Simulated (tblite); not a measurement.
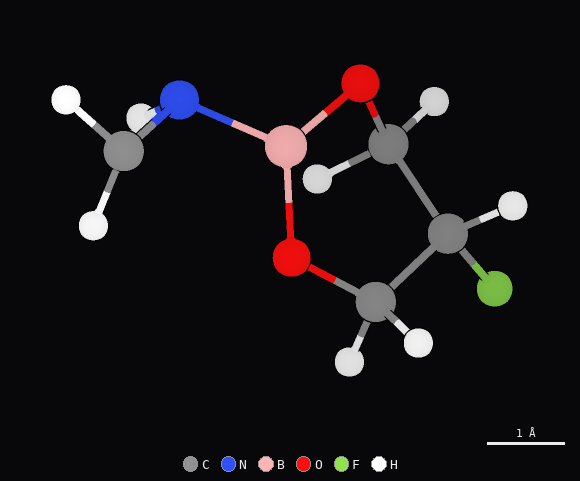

This is the input geometry for a relaxation of C4H8BFNO2 (multiplicity 2). A ball-and-stick model, seen at a tilt.

Method: tblite 0.8.0, GFN2-xTB geometry optimisation, gas phase.

```xyz
17

C     3.0575   -0.1843    0.1305
N     1.9586   -0.9832    0.6772
B     0.7367   -0.0983    0.8343
O     0.4411    0.7846   -0.2842
C    -0.8563    1.1942   -0.3993
C    -1.8445    0.6165    0.5464
F    -3.0891    0.5707   -0.0641
C    -1.4203   -0.7986    0.9191
O    -0.2937   -0.6298    1.7342
H     4.0187   -0.5959    0.4395
H     2.9280   -0.0829   -0.9681
H     1.7181   -1.7067   -0.0459
H    -1.2062    0.9710   -1.4294
H    -0.8595    2.3087   -0.3019
H    -1.9940    1.2504    1.4602
H    -2.2327   -1.3604    1.4197
H    -1.0694   -1.2439   -0.0287
```

Predict the outcome.

The energy falls by 2.591 eV in 93 geometry steps. H12 moves most after the best rigid fit: 1.18 Å. Largest moves by element: H 1.18 Å, O 1.00 Å, F 0.60 Å, B 0.58 Å, C 0.28 Å, N 0.22 Å. Some distances before and after: N2–B3 1.517 → 1.416 Å, C1–N2 1.464 → 1.373 Å, B3–O9 1.468 → 1.382 Å, B3–O4 1.455 → 1.375 Å. Bond angles that change, for instance: C1–N2–B3 109.0° → 128.1°, B3–O9–C8 104.6° → 119.2°, B3–N2–H12 106.8° → 116.9°. Cost: 0.68 s on 1 thread of Intel(R) Xeon(R) Platinum 8488C, with other jobs on the host.

Final geometry:

```xyz
17

C     3.1754   -0.2287    0.0909
N     2.0248   -0.8378    0.5274
B     0.6875   -0.4103    0.3455
O     0.4281    0.7503   -0.3437
C    -0.9012    1.1667   -0.5202
C    -1.7895    0.6731    0.6245
F    -3.1039    0.9870    0.3608
C    -1.6406   -0.8439    0.7607
O    -0.2919   -1.2055    0.9107
H     4.1191   -0.6935    0.2805
H     3.0814    0.6692   -0.4791
H     2.1654   -1.6906    1.0480
H    -1.2936    0.7737   -1.4686
H    -0.9045    2.2610   -0.5666
H    -1.5208    1.1725    1.5639
H    -2.1833   -1.2072    1.6396
H    -2.0593   -1.3237   -0.1349
```

After the run, drawn alike:

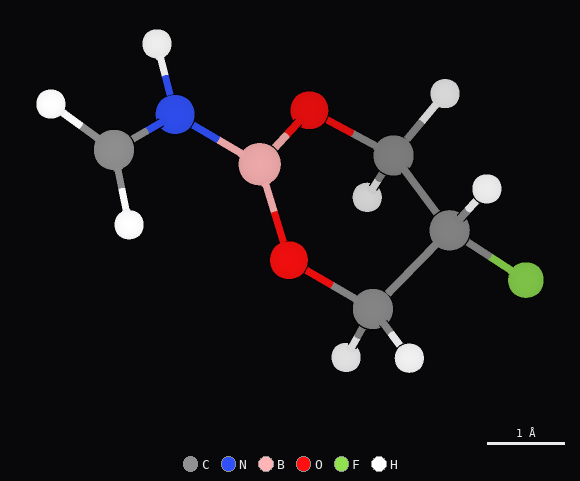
